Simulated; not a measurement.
## Geometry relaxation of PaAs$_{2}$ (part 1 of 2)

PaAs$_{2}$ (P4/nmm, 6 atoms in the cell), computed with DFT PBEsol, scalar-relativistic, plane waves, PAW, spin-polarised.

Figures and captions count atoms from 1; the log counts them from 0 in places.

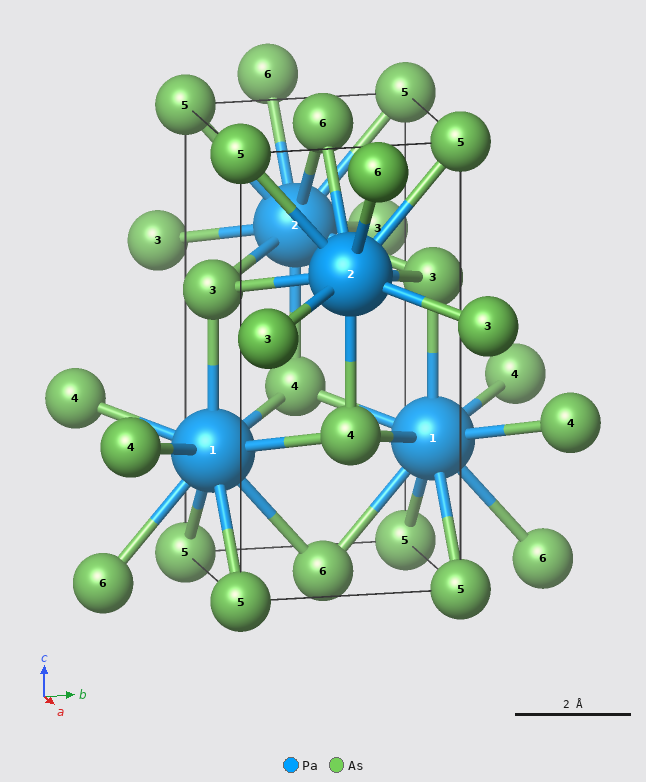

Figure 1. The starting structure (ball-and-stick view of the cell of the calculation, seen slightly off an axis; bonded neighbours outside the cell are drawn too; atoms are numbered from 1 in the order of the input).

Input file:
```yaml
crystal:
  lattice:
    - [3.9658063592, 0.0, 0.0]
    - [0.0, 3.9658063592, 0.0]
    - [0.0, 0.0, 8.0342013222]
  atoms:
    - { symbol: Pa, position: [0.5, 0.0, 0.2826427907], spin: 0.05 }
    - { symbol: Pa, position: [0.0, 0.5, 0.7173572093], spin: 0.05 }
    - { symbol: As, position: [0.5, 0.0, 0.641983283] }
    - { symbol: As, position: [0.0, 0.5, 0.358016717] }
    - { symbol: As, position: [0.0, 0.0, 0.0] }
    - { symbol: As, position: [0.5, 0.5, 0.0] }
basis:
  ecutwfc: 420
  ecutrho_ratio: 4
kpoints:
  mp_grid: { grid: [8, 8, 4] }
hamiltonian:
  xc: pbesol
scf:
  occupations: { method: gaussian, width: 0.05 }
  lower_state_search: "off"
output:
  forces: true
  stress: true
  eigenvalues: true
  populations: true
magnetization:
  spin_polarized: true
relax:
  f_tol: 0.01
  max_steps: 40
  cell: { stress_tol: 0.1, fix: [volume] }
checkpoint:
  read: start.run
  write: ck
  compress: false
  write_wavefunctions: false
  write_every: 100000
```

Run on 4 threads of Arm Neoverse N1, 24 GiB of memory available, shared host.

Launch command:
```bash
dft run input.yaml --threads 4 --pin off --max-ram 8192MiB --backend cpu --events-out ev --progress --plain --runs-dir out
```

What the program printed:
```
Pa: projections on atomic orbitals take those of the free atom [Xe 4f14 5d10] 5f2 6s2 6p6 6d1 7s2, of charge +0.00 (hamiltonian.pseudopotentials.projection_atoms); the dataset's partial waves leave at most 6.5e-5 of an orbital's norm unspanned inside its sphere
band count auto-derived: 61 (N_el = 86.0; filled up to band 43; 52 by the electrons, moments and atoms)
Engine: dft, aarch64-unknown-linux-gnu
Pseudopotentials: kind: paw
Pseudopotential: Pa, paw, valence charge 13, recommended cutoff 420 eV (normal), Pa.paw
Pseudopotential: As, paw, valence charge 15, recommended cutoff 420 eV (normal), As.paw
Functional definition: PBEsol
  exchange = pbesol_x
  correlation = pbesol_c
Crystal: 6 atoms, lattice volume = 126.359 Å³
Basis set: ecut = 420 eV, 2467 PW (Γ), exchange–correlation on 54×54×108 points (8 copies of the dense FFT grid, shifted against one another)
Bands: 61, of which v1, the nominal top of the filled ones, is band 43 counted from 1 (42 counted from 0)
Symmetry: 16 space group operations
Space group: P4/nmm (ITA 129), of the structure as read, at distance tolerance 5.0e-5 Å
Magnetic group: BNS 129.411 (UNI 1071), of the structure as read, at distance tolerance 5.0e-5 Å
k-points: 45 of 256
Non-local potential: Pa, projectors of the file, l = 0: 3, l = 1: 2, l = 2: 2, l = 3: 3
Non-local potential: As, projectors of the file, l = 0: 2, l = 1: 2, l = 2: 3, l = 3: 1
PAW form: soft (Blöchl's): semilocal exchange-correlation on the pseudo side does not see the compensation charge
PAW frozen core: Pa, regenerated for the run's functional, and the local potential with it (the file was generated under x = pbe(κ = 0.804, μ = 0.2195149727645171), c = pbe(β = 0.06672455060314922))
PAW frozen core: As, regenerated for the run's functional, and the local potential with it (the file was generated under x = pbe(κ = 0.804, μ = 0.2195149727645171), c = pbe(β = 0.06672455060314922))
PAW one-centre angular grid: Pa, 590 points (default); XC on 64 Gauss nodes
PAW one-centre angular grid: As, 590 points (default); XC on 64 Gauss nodes
Initial density: read from a saved state, or passed on in memory by an earlier SCF of this step, an earlier step, the calling program or the single point that the run made first
Starting moments: Σ|m| = 0.1 μB on 2 of 6 sites; this step starts from the density that it was given
Initial wavefunctions: pseudopotential atomic-orbital guess
Functional: x = pbesol(κ = 0.804, μ = 0.12345679012345678), c = pbesol(β = 0.046)
iter 1 solved again at ethr=2.27e-6 eV; its pass at ethr=3.10e-3 eV (dr2=1.95e-3 eV) is discarded
SCF iter   1: F=—  HF=-46191.505134 eV  |F-HF|=—  |Δ(HF+E_count)|=         —  Δρ=5.63e-4 (↑5.63e-4 ↓5.63e-4)  dr2=2.24e-3  dr2_m=7.22e-15  M=-0.000 μB ∫|m|=0.000 μB  β_m=0.30  ethr=2.27e-6  ⟨swp⟩=2.2  Hψ=30792  notcnv=0
preconditioner: auto → Kerker (q_TF=auto, 2.559 Å⁻¹)  [metal: Δε(μ)=0.011 eV  Ē_g=10.345 eV  σ=0.050 eV  W_gap=0.12  n_scr=38 (ndim 8)  ℏωp=21.4 eV  f_vac=0.000  D(μ)=6.05/eV (n_scr^D=54)]
spin=Collinear: Kerker preconditioning applied to the charge; magnetization (m = ρ↑ − ρ↓) channel mixes plain (no charge-response kernel on spin).
SCF iter   2: F=—  HF=-46191.504997 eV  |F-HF|=—  |Δ(HF+E_count)|=   1.38e-4  Δρ=4.13e-4 (↑4.13e-4 ↓4.13e-4)  dr2=1.31e-3  dr2_m=1.82e-15  M=-0.000 μB ∫|m|=0.000 μB  β_m=0.65  ethr=2.27e-6  ⟨swp⟩=1.0  Hψ=5490  notcnv=0
SCF iter   3: F=—  HF=-46191.504830 eV  |F-HF|=—  |Δ(HF+E_count)|=   1.67e-4  Δρ=8.33e-5 (↑8.33e-5 ↓8.33e-5)  dr2=1.65e-4  dr2_m=2.46e-14  M=0.000 μB ∫|m|=0.000 μB  β_m=0.59  ethr=1.52e-6  ⟨swp⟩=1.3  Hψ=5562  notcnv=0
SCF iter   4: F=—  HF=-46191.504815 eV  |F-HF|=—  |Δ(HF+E_count)|=   1.51e-5  Δρ=3.78e-5 (↑3.78e-5 ↓3.78e-5)  dr2=2.71e-5  dr2_m=3.12e-14  M=0.000 μB ∫|m|=0.000 μB  β_m=0.80  ethr=1.92e-7  ⟨swp⟩=1.6  Hψ=5606  notcnv=0
SCF iter   5: F=—  HF=-46191.504812 eV  |F-HF|=—  |Δ(HF+E_count)|=   2.73e-6  Δρ=1.07e-5 (↑1.07e-5 ↓1.07e-5)  dr2=1.18e-6  dr2_m=5.71e-14  M=0.000 μB ∫|m|=0.000 μB  β_m=0.72  ethr=3.16e-8  ⟨swp⟩=2.0  Hψ=6307  notcnv=0
SCF iter   6: F=—  HF=-46191.504812 eV  |F-HF|=—  |Δ(HF+E_count)|=   4.50e-7  Δρ=5.61e-6 (↑5.61e-6 ↓5.61e-6)  dr2=2.49e-7  dr2_m=1.34e-14  M=0.000 μB ∫|m|=0.000 μB  β_m=0.77  ethr=1.37e-9  ⟨swp⟩=2.0  Hψ=9114  notcnv=0
SCF iter   7: F=-46191.504812 eV  HF=-46191.504812 eV  |F-HF|=2.33e-8  |Δ(HF+E_count)|=   3.87e-8  Δρ=2.22e-6 (↑2.22e-6 ↓2.22e-6)  dr2=3.91e-8  dr2_m=7.27e-16  M=0.000 μB ∫|m|=0.000 μB  ethr=1.16e-10  ⟨swp⟩=4.1  Hψ=14733  notcnv=0
WARN: the starting moments were not kept: the SCF closed with an absolute magnetisation of 6.0e-8 μB, where they sum to 0.1 μB in size (2 sites). That is at most 0.1 of that sum. Measured as dr2_m measures the in/out step, that magnetisation stands 2.4e-16 eV from none, at or under the dr2_threshold of 1.0e-7 eV: it is no larger than a step whose dr2_m would equal this threshold. The system may hold no moment; this SCF shows only that its start led to no more than that. This SCF took its magnetisation from a saved state (the deck's checkpoint.read, a session's seed or a resume), or from the single point or search that the run made first, and not from the starting moments. Where the run's atoms have moved since that state, how it is taken is a key of its own (checkpoint.density_extrapolation: follow_atoms, where typed, takes the whole of its magnetisation to them with its atoms, but for some exceptions; the density_extrapolation keyword of a session's seed is the same key). To be rid of a resumed run's state, run its deck in a fresh run directory. To be rid of the state of a single point that the run made first, give starting moments in the input or, where a deck that gives them still makes one, type scf.lower_state_search: off. To try another start, run it without that state.
SCF 1 converged in 7 iterations: F = -46191.504812 eV  dr2 = 3.91e-8
  greatest PAW one-centre occupation: 0.999 electrons in one spin orbital (limit 2), on the As atom at site 5 (counted from 0), in its partial waves of l = 2
relax step   1: F+E_penalty+E_count = -46191.50481153 eV  Δ(F+E_penalty+E_count) = +0.000e0 eV  max|allowed force component| = 1.162e-1 eV/Å  Δτ_max = 0.0000 Å  P = +0.010 GPa  Ω = 126.359 Å³  fix = [volume]  reactions: volume +0.010 GPa  (7 SCF iters, dr2 threshold 1.00e-7 eV, accepted)
Basis set: ecut = 420 eV, 2475 PW (Γ), exchange–correlation on 54×54×108 points (8 copies of the dense FFT grid, shifted against one another)
Initial density: handed on by an earlier stage of this run
Initial wavefunctions: those handed on with the density
iter 1 solved again at ethr=1.24e-4 eV; its pass at ethr=3.10e-3 eV (dr2=1.06e-1 eV) is discarded
SCF iter   1: F=—  HF=-46191.515262 eV  |F-HF|=—  |Δ(HF+E_count)|=         —  Δρ=1.90e-3 (↑1.88e-3 ↓1.90e-3)  dr2=1.06e-1  dr2_m=8.80e-7  M=0.000 μB ∫|m|=0.001 μB  β_m=0.30  ethr=1.24e-4  ⟨swp⟩=1.4  Hψ=20693  notcnv=0
preconditioner: auto → Kerker (q_TF=auto, 2.559 Å⁻¹)  [metal: Δε(μ)=0.017 eV  Ē_g=10.345 eV  σ=0.050 eV  W_gap=0.19  n_scr=38 (ndim 8)  ℏωp=21.4 eV  f_vac=0.000  D(μ)=4.53/eV (n_scr^D=38)]
spin=Collinear: Kerker preconditioning applied to the charge; magnetization (m = ρ↑ − ρ↓) channel mixes plain (no charge-response kernel on spin).
SCF iter   2: F=—  HF=-46191.509784 eV  |F-HF|=—  |Δ(HF+E_count)|=   5.48e-3  Δρ=1.31e-3 (↑1.29e-3 ↓1.31e-3)  dr2=5.94e-2  dr2_m=4.96e-7  M=0.000 μB ∫|m|=0.001 μB  β_m=0.59  ethr=1.24e-4  ⟨swp⟩=1.0  Hψ=5490  notcnv=0
SCF iter   3: F=—  HF=-46191.502936 eV  |F-HF|=—  |Δ(HF+E_count)|=   6.85e-3  Δρ=3.76e-4 (↑3.75e-4 ↓3.76e-4)  dr2=6.18e-3  dr2_m=1.47e-8  M=0.000 μB ∫|m|=0.000 μB  β_m=0.58  ethr=6.91e-5  ⟨swp⟩=2.1  Hψ=6331  notcnv=0
SCF iter   4: F=—  HF=-46191.502212 eV  |F-HF|=—  |Δ(HF+E_count)|=   7.24e-4  Δρ=2.15e-4 (↑2.14e-4 ↓2.15e-4)  dr2=4.53e-4  dr2_m=1.70e-9  M=0.000 μB ∫|m|=0.000 μB  β_m=0.73  ethr=7.19e-6  ⟨swp⟩=2.0  Hψ=5879  notcnv=0
SCF iter   5: F=—  HF=-46191.502143 eV  |F-HF|=—  |Δ(HF+E_count)|=   6.93e-5  Δρ=7.74e-5 (↑7.73e-5 ↓7.74e-5)  dr2=7.18e-5  dr2_m=3.85e-10  M=0.000 μB ∫|m|=0.000 μB  β_m=0.73  ethr=5.27e-7  ⟨swp⟩=2.9  Hψ=9396  notcnv=0
SCF iter   6: F=—  HF=-46191.502126 eV  |F-HF|=—  |Δ(HF+E_count)|=   1.66e-5  Δρ=2.92e-5 (↑2.91e-5 ↓2.92e-5)  dr2=7.95e-6  dr2_m=7.13e-11  M=0.000 μB ∫|m|=0.000 μB  β_m=0.75  ethr=8.35e-8  ⟨swp⟩=2.0  Hψ=9108  notcnv=0
SCF iter   7: F=—  HF=-46191.502124 eV  |F-HF|=—  |Δ(HF+E_count)|=   1.85e-6  Δρ=1.25e-5 (↑1.25e-5 ↓1.25e-5)  dr2=8.22e-7  dr2_m=6.52e-12  M=-0.000 μB ∫|m|=0.000 μB  β_m=0.77  ethr=9.24e-9  ⟨swp⟩=2.0  Hψ=8217  notcnv=0
SCF iter   8: F=-46191.502124 eV  HF=-46191.502124 eV  |F-HF|=9.76e-8  |Δ(HF+E_count)|=   1.05e-7  Δρ=5.02e-6 (↑5.02e-6 ↓5.01e-6)  dr2=1.37e-7  dr2_m=7.85e-13  M=-0.000 μB ∫|m|=0.000 μB  ethr=6.98e-10  ⟨swp⟩=4.6  Hψ=16871  notcnv=0
the starting moments were not kept: the SCF closed with an absolute magnetisation of 2.1e-6 μB, where they sum to 0.1 μB in size (2 sites). That is at most 0.1 of that sum. Measured as dr2_m measures the in/out step, that magnetisation stands 2.2e-13 eV from none, at or under the dr2_threshold of 6.0e-7 eV: it is no larger than a step whose dr2_m would equal this threshold.
SCF 2 converged in 8 iterations: F = -46191.502124 eV  dr2 = 1.37e-7
relax step   2: F+E_penalty+E_count = -46191.50212392 eV  Δ(F+E_penalty+E_count) = +2.688e-3 eV  max|allowed force component| = 2.129e-1 eV/Å  Δτ_max = 0.0336 Å  P = +0.080 GPa  Ω = 126.359 Å³  energy of the carried Pulay correction = -3.203e-17 eV  fix = [volume]  (8 SCF iters, dr2 threshold 6.00e-7 eV, rejected (line search))
iter 1 solved again at ethr=5.07e-5 eV; its pass at ethr=3.10e-3 eV (dr2=4.36e-2 eV) is discarded
SCF iter   1: F=—  HF=-46191.512274 eV  |F-HF|=—  |Δ(HF+E_count)|=         —  Δρ=1.20e-3 (↑1.19e-3 ↓1.20e-3)  dr2=4.29e-2  dr2_m=3.81e-7  M=-0.000 μB ∫|m|=0.001 μB  β_m=0.30  ethr=5.07e-5  ⟨swp⟩=1.5  Hψ=19601  notcnv=0
preconditioner: auto → Kerker (q_TF=auto, 2.559 Å⁻¹)  [metal: Δε(μ)=0.027 eV  Ē_g=10.334 eV  σ=0.050 eV  W_gap=0.29  n_scr=38 (ndim 8)  ℏωp=21.4 eV  f_vac=0.000  D(μ)=5.37/eV (n_scr^D=46)]
spin=Collinear: Kerker preconditioning applied to the charge; magnetization (m = ρ↑ − ρ↓) channel mixes plain (no charge-response kernel on spin).
SCF iter   2: F=—  HF=-46191.510124 eV  |F-HF|=—  |Δ(HF+E_count)|=   2.15e-3  Δρ=8.33e-4 (↑8.24e-4 ↓8.33e-4)  dr2=2.43e-2  dr2_m=2.15e-7  M=-0.000 μB ∫|m|=0.000 μB  β_m=0.60  ethr=4.99e-5  ⟨swp⟩=1.0  Hψ=5490  notcnv=0
SCF iter   3: F=—  HF=-46191.507276 eV  |F-HF|=—  |Δ(HF+E_count)|=   2.85e-3  Δρ=2.39e-4 (↑2.38e-4 ↓2.39e-4)  dr2=2.65e-3  dr2_m=5.94e-9  M=-0.000 μB ∫|m|=0.000 μB  β_m=0.58  ethr=2.83e-5  ⟨swp⟩=1.2  Hψ=5528  notcnv=0
SCF iter   4: F=—  HF=-46191.506965 eV  |F-HF|=—  |Δ(HF+E_count)|=   3.12e-4  Δρ=1.41e-4 (↑1.40e-4 ↓1.41e-4)  dr2=1.62e-4  dr2_m=1.14e-9  M=-0.000 μB ∫|m|=0.000 μB  β_m=0.75  ethr=3.08e-6  ⟨swp⟩=2.0  Hψ=6010  notcnv=0
SCF iter   5: F=—  HF=-46191.506939 eV  |F-HF|=—  |Δ(HF+E_count)|=   2.52e-5  Δρ=4.80e-5 (↑4.80e-5 ↓4.80e-5)  dr2=2.99e-5  dr2_m=1.46e-10  M=-0.000 μB ∫|m|=0.000 μB  β_m=0.73  ethr=1.88e-7  ⟨swp⟩=3.0  Hψ=9524  notcnv=0
SCF iter   6: F=—  HF=-46191.506935 eV  |F-HF|=—  |Δ(HF+E_count)|=   4.40e-6  Δρ=1.77e-5 (↑1.76e-5 ↓1.77e-5)  dr2=3.05e-6  dr2_m=2.38e-11  M=-0.000 μB ∫|m|=0.000 μB  β_m=0.76  ethr=3.48e-8  ⟨swp⟩=2.0  Hψ=9096  notcnv=0
SCF iter   7: F=—  HF=-46191.506934 eV  |F-HF|=—  |Δ(HF+E_count)|=   1.29e-6  Δρ=7.71e-6 (↑7.71e-6 ↓7.71e-6)  dr2=3.39e-7  dr2_m=2.62e-12  M=-0.000 μB ∫|m|=0.000 μB  β_m=0.76  ethr=3.55e-9  ⟨swp⟩=2.0  Hψ=8234  notcnv=0
SCF iter   8: F=—  HF=-46191.506934 eV  |F-HF|=—  |Δ(HF+E_count)|=   5.94e-8  Δρ=3.01e-6 (↑3.01e-6 ↓3.01e-6)  dr2=4.68e-8  dr2_m=2.19e-13  M=-0.000 μB ∫|m|=0.000 μB  β_m=0.73  ethr=3.94e-10  ⟨swp⟩=2.0  Hψ=9158  notcnv=0
SCF iter   9: F=—  HF=-46191.506934 eV  |F-HF|=—  |Δ(HF+E_count)|=   5.93e-9  Δρ=9.92e-7 (↑9.92e-7 ↓9.92e-7)  dr2=5.62e-9  dr2_m=4.31e-14  M=-0.000 μB ∫|m|=0.000 μB  β_m=0.87  ethr=5.44e-11  ⟨swp⟩=2.0  Hψ=9167  notcnv=0
SCF iter  10: F=—  HF=-46191.506934 eV  |F-HF|=—  |Δ(HF+E_count)|=   1.22e-9  Δρ=3.12e-7 (↑3.12e-7 ↓3.12e-7)  dr2=4.65e-10  dr2_m=3.18e-15  M=-0.000 μB ∫|m|=0.000 μB  β_m=0.91  ethr=6.53e-12  ⟨swp⟩=2.6  Hψ=8599  notcnv=0
SCF iter  11: F=-46191.506934 eV  HF=-46191.506934 eV  |F-HF|=0.00e0  |Δ(HF+E_count)|=  1.46e-11  Δρ=8.14e-8 (↑8.13e-8 ↓8.14e-8)  dr2=4.00e-11  dr2_m=3.27e-16  M=-0.000 μB ∫|m|=0.000 μB  ethr=1.00e-12  ⟨swp⟩=3.9  Hψ=14568  notcnv=0
the starting moments were not kept: the SCF closed with an absolute magnetisation of 5.2e-8 μB, where they sum to 0.1 μB in size (2 sites). That is at most 0.1 of that sum. Measured as dr2_m measures the in/out step, that magnetisation stands 2.8e-16 eV from none, at or under the dr2_threshold of 2.4e-10 eV: it is no larger than a step whose dr2_m would equal this threshold.
SCF 3 converged in 11 iterations: F = -46191.506934 eV  dr2 = 4.00e-11
relax step   3: F+E_penalty+E_count = -46191.50693356 eV  Δ(F+E_penalty+E_count) = -2.122e-3 eV  max|allowed force component| = 9.993e-3 eV/Å  Δτ_max = 0.0114 Å  P = -0.008 GPa  Ω = 126.359 Å³  energy of the carried Pulay correction = -1.373e-17 eV  fix = [volume]  reactions: volume -0.008 GPa  (11 SCF iters, accepted)
Initial wavefunctions: pseudopotential atomic-orbital guess (no wavefunctions were taken with the density)
iter 1 solved again at ethr=7.35e-8 eV; its pass at ethr=3.10e-3 eV (dr2=6.33e-5 eV) is discarded
SCF iter   1: F=—  HF=-46191.506932 eV  |F-HF|=—  |Δ(HF+E_count)|=         —  Δρ=3.39e-6 (↑3.39e-6 ↓3.39e-6)  dr2=2.87e-9  dr2_m=2.01e-14  M=-0.000 μB ∫|m|=0.000 μB  β_m=0.30  ethr=7.35e-8  ⟨swp⟩=3.3  Hψ=34722  notcnv=0
eigensolver tolerance schedule: the retry pair's looser diagonalisation over-reported the residual by 22059.44 of it (diagonalisation noise at 1.10 of the residual, at the tolerance the schedule requests for it); recorded, not acted on — ethr = c·dr2/N_el stays at c = 1.0e-1
preconditioner: auto → Kerker (q_TF=auto, 2.559 Å⁻¹)  [metal: Δε(μ)=0.005 eV  Ē_g=10.342 eV  σ=0.050 eV  W_gap=0.05  n_scr=38 (ndim 8)  ℏωp=21.4 eV  f_vac=0.000  D(μ)=6.25/eV (n_scr^D=54)]
spin=Collinear: Kerker preconditioning applied to the charge; magnetization (m = ρ↑ − ρ↓) channel mixes plain (no charge-response kernel on spin).
SCF iter   2: F=—  HF=-46191.506932 eV  |F-HF|=—  |Δ(HF+E_count)|=   1.18e-7  Δρ=2.39e-6 (↑2.39e-6 ↓2.39e-6)  dr2=1.31e-9  dr2_m=1.88e-15  M=-0.000 μB ∫|m|=0.000 μB  β_m=0.50  ethr=3.33e-12  ⟨swp⟩=3.3  Hψ=12485  notcnv=0
SCF iter   3: F=—  HF=-46191.506932 eV  |F-HF|=—  |Δ(HF+E_count)|=   1.69e-8  Δρ=1.18e-6 (↑1.18e-6 ↓1.18e-6)  dr2=3.05e-10  dr2_m=4.50e-16  M=-0.000 μB ∫|m|=0.000 μB  β_m=0.67  ethr=1.52e-12  ⟨swp⟩=2.0  Hψ=8260  notcnv=0
SCF iter   4: F=-46191.506932 eV  HF=-46191.506932 eV  |F-HF|=4.37e-11  |Δ(HF+E_count)|=   5.44e-9  Δρ=9.89e-8 (↑9.89e-8 ↓9.86e-8)  dr2=5.69e-11  dr2_m=6.91e-16  M=-0.000 μB ∫|m|=0.000 μB  ethr=1.00e-12  ⟨swp⟩=4.0  Hψ=14945  notcnv=0
the starting moments were not kept: the SCF closed with an absolute magnetisation of 1.9e-8 μB, where they sum to 0.1 μB in size (2 sites). That is at most 0.1 of that sum. Measured as dr2_m measures the in/out step, that magnetisation stands 2.5e-17 eV from none, at or under the dr2_threshold of 2.4e-10 eV: it is no larger than a step whose dr2_m would equal this threshold.
SCF 4 converged in 4 iterations: F = -46191.506932 eV  dr2 = 5.69e-11
relax step   4: F+E_penalty+E_count = -46191.50693190 eV  Δ(F+E_penalty+E_count) = +1.653e-6 eV  max|allowed force component| = 9.989e-3 eV/Å  Δτ_max = 0.0000 Å  P = -0.008 GPa  Ω = 126.359 Å³  fix = [volume]  reactions: volume -0.008 GPa  stress off target by 4.99e-2 GPa on what of the cell is left free  SCF on the basis re-selected at this cell (its energy is not comparable with the rows above)  (4 SCF iters)
```
